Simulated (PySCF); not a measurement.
# AcH3O3 (Ac(OH)3): the cost of one run

Computed with PySCF 2.14.0. Level: PBE0, Ac Stuttgart RSC 1997 with ECP60, O def2-SVP, H def2-SVP; scalar-relativistic core potentials, no spin–orbit coupling.

**1. The starting structure**

7 atoms, charge 0, spin multiplicity 1.

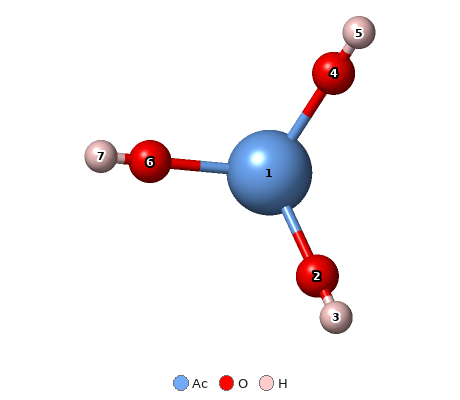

The geometry (actinium blue, oxygen red, hydrogen pink); atoms are numbered from 1 in the order of the file.

Geometry (Å):

```
Ac    0.00000    0.00000   -0.55132
O     2.13967   -0.00001    0.05964
H     3.00762   -0.00001    0.46526
O    -1.06983    1.85301    0.05964
H    -1.50380    2.60468    0.46526
O    -1.06984   -1.85301    0.05964
H    -1.50382   -2.60467    0.46526
```

Formal oxidation states: Ac +3. An earlier session relaxed this geometry at PBE0, Ac Stuttgart RSC 1997 with ECP60, O def2-SVP, H def2-SVP (singlet, point group C3v).

Its energy there is -602.860739 Eh.

**2. Multiplicity 3 at the relaxed geometry**

Input file run.py (the lines that set the calculation):

```python
mol = gto.M(atom='''
Ac     0.00000     0.00000    -0.55132
O      2.13967    -0.00001     0.05964
H      3.00762    -0.00001     0.46526
O     -1.06983     1.85301     0.05964
H     -1.50380     2.60468     0.46526
O     -1.06984    -1.85301     0.05964
H     -1.50382    -2.60467     0.46526''',
    basis={'Ac': 'Stuttgart RSC 1997', 'O': 'def2-SVP', 'H': 'def2-SVP'},
    ecp={'Ac': 'Stuttgart RSC 1997'},
    charge=0, spin=2)
mf = dft.UKS(mol, xc='PBE0')
mf.grids.atom_grid = (50, 194)  # f atoms: unpruned, at least (60, 302)
mf = mf.density_fit()  # fitting sets: Ac AutoAux, O def2-universal-JKFIT, H def2-universal-JKFIT
mf.conv_tol = 1e-08; mf.max_cycle = 55
mf.kernel(dm0)  # dm0: free metal ions and neutral atoms
```

Launch:

```sh
$ OMP_NUM_THREADS=4 python run.py
```

**Question.** How long does this run take on 4 threads of Arm Neoverse V1, shared host?

About 14 s.
